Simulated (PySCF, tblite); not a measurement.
# C4H10GeOSi2: geometry, infrared bands and NMR shifts, part 2 of 2

tblite 0.8.0 and PySCF 2.14.0. Atoms count from 0. The steps go on from the part before.

## (4) Shielding tensors: PBE0/pcSseg-1

The job: settings as JSON, then the geometry in Å.

```
{"job": {"kind": "nmr", "xc": "PBE0", "basis": "pcSseg-1"}, "charge": 0, "multiplicity": 1}
C      1.625723    -1.751945    -1.108088
C      1.290427    -0.539440    -0.683618
Ge     2.399796     0.388525     0.659193
Si    -0.241746     0.392960    -1.236321
C     -1.987105    -0.411218    -1.153590
Si    -2.671274     0.690028     0.268926
C     -0.817405     1.248882     0.409329
O     -0.121994     1.564623     1.349102
H      1.037543    -2.304184    -1.828377
H      2.516475    -2.251458    -0.750716
H      3.778592    -0.215517     0.530608
H      1.976062     0.144833     2.065154
H      2.521197     1.845371     0.373461
H     -0.004686     1.264350    -2.389362
H     -1.960871    -1.468465    -0.897796
H     -2.546915    -0.340263    -2.081998
H     -3.544975     1.757234    -0.211793
H     -3.257602    -0.007997     1.409469
```

With the program's defaults for keys left out, this is: GIAO PBE0/pcSseg-1 NMR shielding, non-relativistic, gas phase.

Output:

```text
coarse grid: 70864 points
cycle   1  E = -2888.3763124319  dE =  1.754e-01  |g| = 1.129e+00  |ddm| = 4.094e+00
cycle   2  E = -2887.9534492460  dE =  4.229e-01  |g| = 1.799e+00  |ddm| = 2.151e+00
cycle   3  E = -2888.4987280724  dE = -5.453e-01  |g| = 4.740e-01  |ddm| = 1.814e+00
cycle   4  E = -2888.5384295195  dE = -3.970e-02  |g| = 8.406e-02  |ddm| = 3.297e-01
cycle   5  E = -2888.5395174293  dE = -1.088e-03  |g| = 2.216e-02  |ddm| = 8.328e-02
cycle   6  E = -2888.5396364070  dE = -1.190e-04  |g| = 9.310e-03  |ddm| = 2.911e-02
cycle   7  E = -2888.5396538145  dE = -1.741e-05  |g| = 3.027e-03  |ddm| = 9.233e-03
cycle   8  E = -2888.5396560813  dE = -2.267e-06  |g| = 9.109e-04  |ddm| = 3.230e-03
final grid: 146656 points
cycle   9  E = -2888.5397191759  dE =  3.102e-07  |g| = 1.644e-03  |ddm| = 2.886e-03
cycle  10  E = -2888.5397174483  dE =  1.728e-06  |g| = 3.357e-03  |ddm| = 3.139e-03
cycle  11  E = -2888.5397197185  dE = -2.270e-06  |g| = 2.780e-04  |ddm| = 2.170e-03
cycle  12  E = -2888.5397197338  dE = -1.530e-08  |g| = 3.754e-05  |ddm| = 2.269e-04
cycle  13  E = -2888.5397197341  dE = -3.070e-10  |g| = 1.215e-05  |ddm| = 4.375e-05
converged SCF energy = -2888.5397197341

GIAO shielding tensors (ppm)
atom      isotropic    diamagn.    paramagn.     s11        s22        s33       span
  0 C       30.287     251.423    -221.136    -93.547     29.875    154.532    248.079
  1 C       35.951     266.745    -230.794    -59.566     -4.896    172.314    231.880
  2 Ge    1540.663    2754.699   -1214.036   1435.675   1528.567   1657.746    222.071
  3 Si     353.794     883.761    -529.967    210.765    369.928    480.688    269.924
  4 C      193.903     260.308     -66.405    183.179    193.494    205.035     21.856
  5 Si     372.455     881.256    -508.800    236.748    375.024    505.594    268.846
  6 C     -136.731     258.054    -394.785   -353.901   -117.026     60.734    414.636
  7 O     -813.713     402.438   -1216.150  -2247.899   -528.216    334.977   2582.876
  8 H       24.810      31.053      -6.243     21.384     23.340     29.704      8.319
  9 H       24.714      30.515      -5.801     21.360     23.100     29.683      8.323
 10 H       27.996      29.348      -1.351     21.411     23.356     39.222     17.812
 11 H       27.483      30.022      -2.538     21.806     22.264     38.380     16.574
 12 H       27.635      29.394      -1.758     21.684     23.086     38.135     16.451
 13 H       25.798      30.339      -4.541     22.763     25.201     29.430      6.668
 14 H       30.907      33.345      -2.438     26.002     28.703     38.017     12.016
 15 H       30.773      29.930       0.843     25.876     27.834     38.610     12.734
 16 H       26.425      29.326      -2.902     23.509     24.341     31.424      7.916
 17 H       26.600      29.372      -2.772     22.489     25.096     32.216      9.727
```

Run time: 3.2 min. Hardware: 1 thread of Intel Xeon at 2.50GHz, shared host; peak memory 1.1 GiB.

The references, computed at this level on geometries of the same kind, shield at (ppm): 1H TMS 31.72, 13C TMS 186.9, 29Si TMS 349.2, 17O H2O 336.1, 73Ge GeMe4 1331. Their shielding less the atom's gives the shift. The references are single molecules in the gas phase, so shifts against H2O, NH3, PH3, H3PO4 or CFCl3 are not on the usual liquid scales and can be off by tens of ppm. Atoms listed in one row are averaged.

| atoms | environment | σ (ppm) | δ (ppm) |
| --- | --- | --- | --- |
| C6 | carbonyl carbon | -136.7 | 323.7 |
| C0 | terminal =CH2 carbon | 30.3 | 156.6 |
| C1 | fully substituted alkene carbon | 36.0 | 151.0 |
| C4 | sp3 CH2 bonded to 2 Si | 193.9 | -7.0 |
| H9 | hydrogen on a terminal =CH2 carbon | 24.71 | 7.00 |
| H8 | hydrogen on a terminal =CH2 carbon | 24.81 | 6.91 |
| H13 | hydrogen on a silicon bonded to 3 C, in a 4-membered ring | 25.80 | 5.92 |
| H16 | hydrogen on a silicon bonded to 2 C, in a 4-membered ring | 26.42 | 5.29 |
| H17 | hydrogen on a silicon bonded to 2 C, in a 4-membered ring | 26.60 | 5.12 |
| H10, H11, H12 | hydrogen on a germanium bonded to C | 27.71 | 4.01 |
| H15 | hydrogen on an sp3 CH2 bonded to 2 Si | 30.77 | 0.94 |
| H14 | hydrogen on an sp3 CH2 bonded to 2 Si | 30.91 | 0.81 |
| Ge2 | germanium bonded to C, 3 H | 1541 | -210 |
| Si3 | silicon bonded to 3 C, H, in a 4-membered ring | 353.8 | -4.6 |
| Si5 | silicon bonded to 2 C, 2 H, in a 4-membered ring | 372.5 | -23.3 |
| O7 | carbonyl oxygen | -813.7 | 1149.8 |

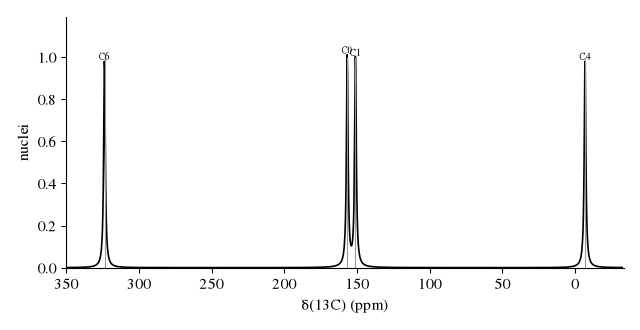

13C lines at the computed shifts, without couplings. Lines are broadened to a width of 1 ppm (Lorentzian).

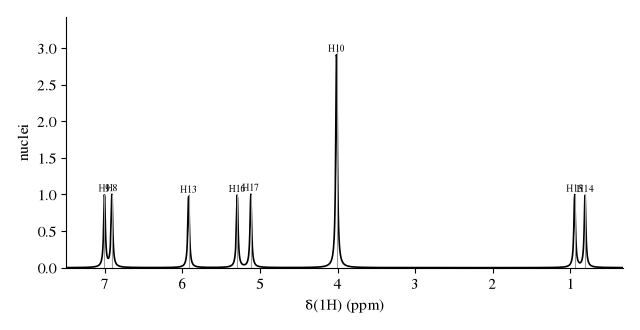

1H lines at the computed shifts, without couplings. Lines are broadened to a width of 0.02 ppm (Lorentzian).

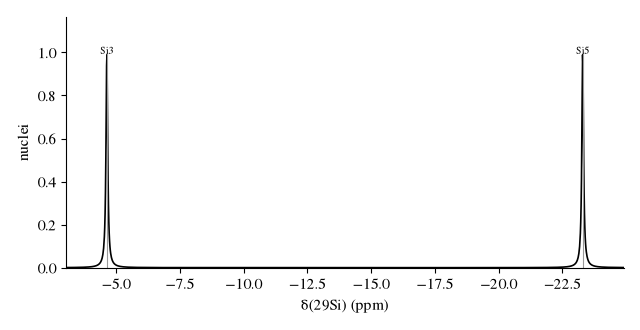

29Si lines at the computed shifts, without couplings. Lines are broadened to a width of 0.08 ppm (Lorentzian).

Charges from the same density, by scheme (e):

| atoms | Mulliken | IAO | Hirshfeld | ESP fit |
| --- | --- | --- | --- | --- |
| C0 | -0.06 | -0.26 | -0.08 | -0.35 |
| C1 | -0.82 | -0.48 | -0.17 | -0.14 |
| Ge2 | 0.36 | 0.49 | 0.28 | 0.22 |
| Si3 | 0.89 | 0.80 | 0.33 | 0.43 |
| C4 | -0.86 | -0.83 | -0.25 | -0.45 |
| Si5 | 0.64 | 0.67 | 0.33 | 0.36 |
| C6 | -0.19 | -0.10 | 0.00 | 0.14 |
| O7 | -0.33 | -0.34 | -0.18 | -0.36 |

Hirshfeld charges:

C0 -0.08; C1 -0.17; Ge2 0.28; Si3 0.33; C4 -0.25; Si5 0.33; C6 0.00; O7 -0.18; H8 0.05; H9 0.05; H10 -0.09; H11 -0.07; H12 -0.07; H13 -0.07; H14 0.04; H15 0.04; H16 -0.07; H17 -0.07

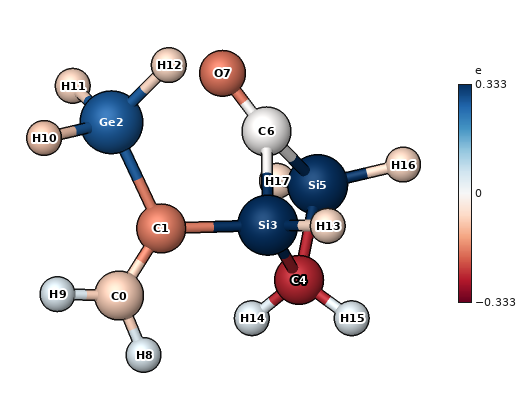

Hirshfeld charges, as colours on the atoms.

Mayer bond orders: C0–C1 1.96, C1–Ge2 0.82, C1–Si3 0.87, Si3–C4 0.90, C4–Si5 0.90, Si5–C6 0.82, C6–O7 1.88, C6–Si3 0.79.

Ring of atoms Si3, C4, Si5, C6: NICS(0) 10.3, NICS(1) 0.4, NICS(1)zz 0.0 ppm (means of both faces; NICS(1) differs between them: -2.2 and 3.1).

The two faces differ (NICS(1)zz -3.4 and 3.4 ppm).

Orbitals, density, ELF and potential are computed afterwards from the orbital file.

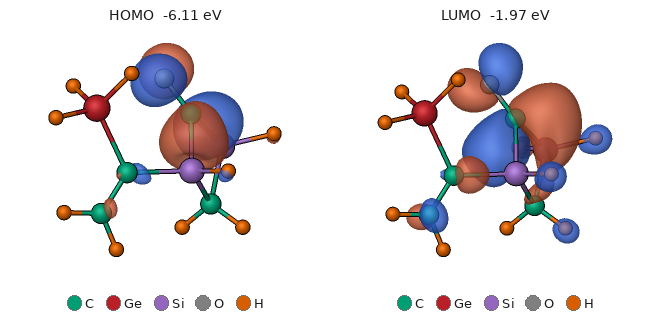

PBE0/pcSseg-1 orbitals near the gap, drawn at the value that encloses 70 % of each; the two colours are the two signs.

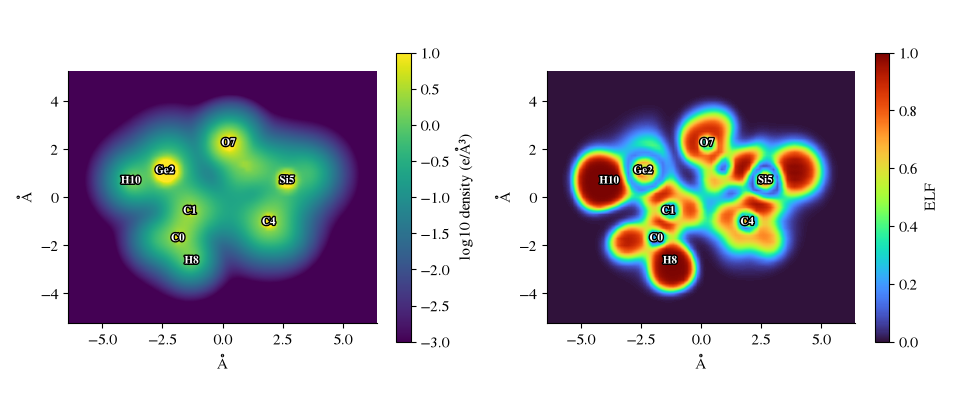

Density (left) and ELF (right) in a plane through or near 8 of the atoms.

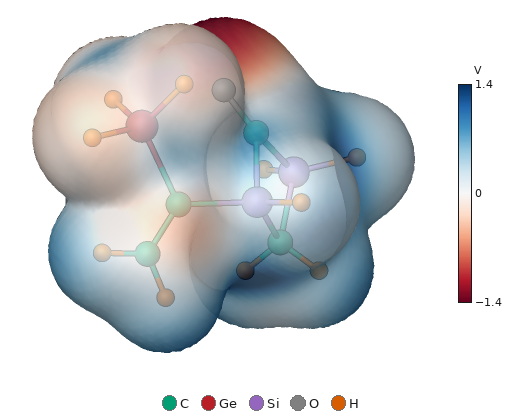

Electrostatic potential on the surface of density 0.002 e/bohr³; red is low, blue high. It runs from -1.40 V near O7 to 1.30 V near Si3.

## (5) Summary of results

This closing draws on all 2 parts.

| quantity | value |
| --- | --- |
| strongest single infrared mode (GFN2-xTB) | 2275 cm⁻¹, 511 km/mol |
| zero-point energy (GFN2-xTB) | 71.0 kcal/mol |
| 13C shifts against TMS (PBE0/pcSseg-1) | 323.7, 156.6, 151.0, -7.0 ppm |
| 1H shifts against TMS (PBE0/pcSseg-1, means over atoms taken as alike) | 7.00, 6.91, 5.92, 5.29, 5.12, 4.01, 0.94, 0.81 ppm |
| 73Ge shifts against GeMe4 (PBE0/pcSseg-1) | -210 ppm |
| 29Si shifts against TMS (PBE0/pcSseg-1) | -4.6, -23.3 ppm |
| 17O shifts against H2O (PBE0/pcSseg-1) | 1149.8 ppm |
| surface potential, least and greatest | -1.40 V and 1.30 V |

What this shows: Over 276 steps the energy fell by 0.848 eV; of the close pairs, Si3–C6 changed most, 1.842 to 1.942 Å. No mode is imaginary among the 48: a minimum at this level. The strongest single mode, at 2275 cm⁻¹, moves mainly H16 and H17. Unscaled tight-binding wavenumbers are off by several per cent, some by more. Its intensities can rank the bands wrongly. At PBE0/pcSseg-1: Shielding is most anisotropic at O7 (span 2583 ppm, paramagnetic term -1216 ppm). By nearest atom (PBE0/pcSseg-1), the HOMO sits on O7 38 %; C6 21 % and the LUMO on C6 38 %; O7 26 %. Spin-orbit coupling is left out, which matters for shieldings and couplings at and beside the heavy atoms.
